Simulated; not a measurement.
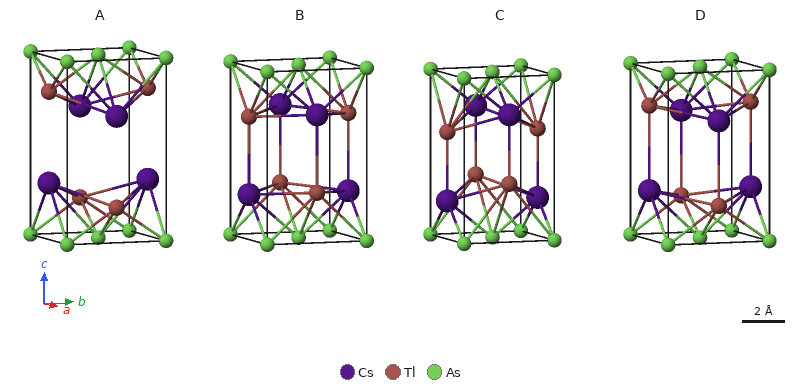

4 geometries from one relaxation of a crystal of CsTlAs (built on the LaSF type) (coarse preliminary run), in shuffled order. A ball-and-stick model of the cell of the calculation, seen slightly off an axis.

Case: LaSF type (P4/nmm, No. 129).

Level of theory: DFT PBE, scalar-relativistic, plane waves, PAW. Set-up: plane-wave cutoff 420 eV; k-point mesh 4 × 4 × 2; occupations gaussian; smearing width 0.1 eV; no spin polarisation; cell and atoms relaxed; force threshold 0.04 eV/Å; at most 70 steps.

### Order the frames from highest to lowest energy.

C, B, D, A. They are steps 0, 3, 6, 12, at +861 meV per atom, +330 meV per atom, +39.6 meV per atom relative to the last. The largest moves relative to the cell, 1.42 Å, are those of Tl atoms. Largest moves by element: Tl 1.42 Å, Cs 0.69 Å. As stays in place. The volume changes by +32.4 %, with a = b 4.640 → 5.076 Å (+9.4 %), c 8.005 → 8.855 Å (+10.6 %). Near-neighbour distances that change, for instance: Cs–Tl 3.342 → 4.422 Å, As–Cs 2.964 → 3.731 Å, As–Tl 3.650 → 3.054 Å, Cs–Tl 3.422 → 3.736 Å. Near contacts open, among them: Cs–Tl (3.34 → 4.42 Å). Among the angles between lasting bonds that change: Cs–As–Cs 103.0° → 85.7°, Cs–As–Cs 112.8° → 122.5°. The space group stays P4/nmm (No. 129). The energy falls by 861 meV per atom in 11 accepted moves (12 points after the start). Largest force component: 1.5 eV/Å at the start, 0.0036 eV/Å at the end. The pressure goes from 10.82 to 0.14 GPa. The SCF was repeated once at an unchanged geometry on a basis and grid sized afresh for the cell, which shifted the energy by 2.5 meV per atom at most.

Limits of the set-up: the k-point mesh may be coarse for a cell with partly filled bands.

The PBE cell relaxation behind this (6 atoms in its input) needed 84 s on one thread of Arm Neoverse V2, with a peak memory of 0.5 GiB. The command was `dft run input.yaml --threads 1 --pin off --max-ram 2560MiB --backend cpu --events-out ev --progress --plain --runs-dir out`. The host was shared, so the time is rough. The program was a development build.
